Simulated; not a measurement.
# Phonon dispersion of Pb(111) film of 4 layers

Pb(111) film of 4 layers as a slab 9 Å thick, a = 3.515 Å in the plane. The plot shows phonons computed with PBE by density-functional perturbation theory on 3 × 3 × 1 wavevectors (a plane-wave cutoff of 420 eV and 9 × 9 × 1 k-points). The density of states beside it is slightly smoothed.

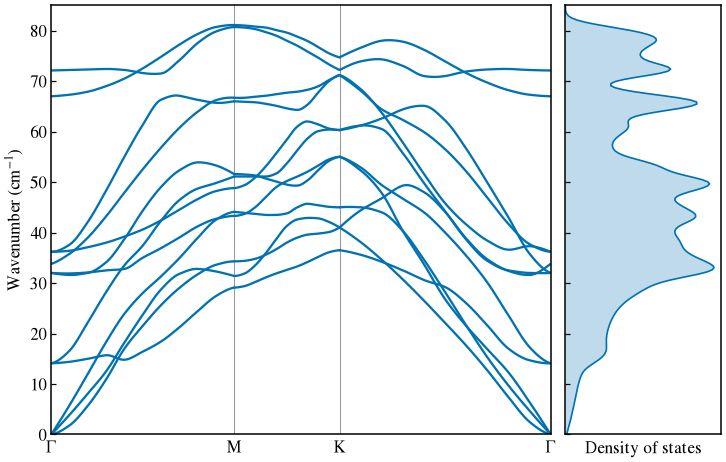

With four atoms in the primitive cell there are 12 branches, three of them acoustic. On the lines shown the spectrum ends at 81.1 cm⁻¹, at M. At 300 K the thermal energy kT corresponds to 209 cm⁻¹; the harmonic heat capacity then reaches 100 % of the classical 3R per mole of atoms. The zero-point energy comes to 8.9 meV per atom.

The run (DFPT phonons and electron-phonon coupling, PBE, Pb, 4 atoms, k-mesh 9×9×1, cutoff 420 eV, q-mesh 3×3×1, dense mesh 18×18×1) took 13 min on 4 threads of Arm Neoverse V1, shared host.
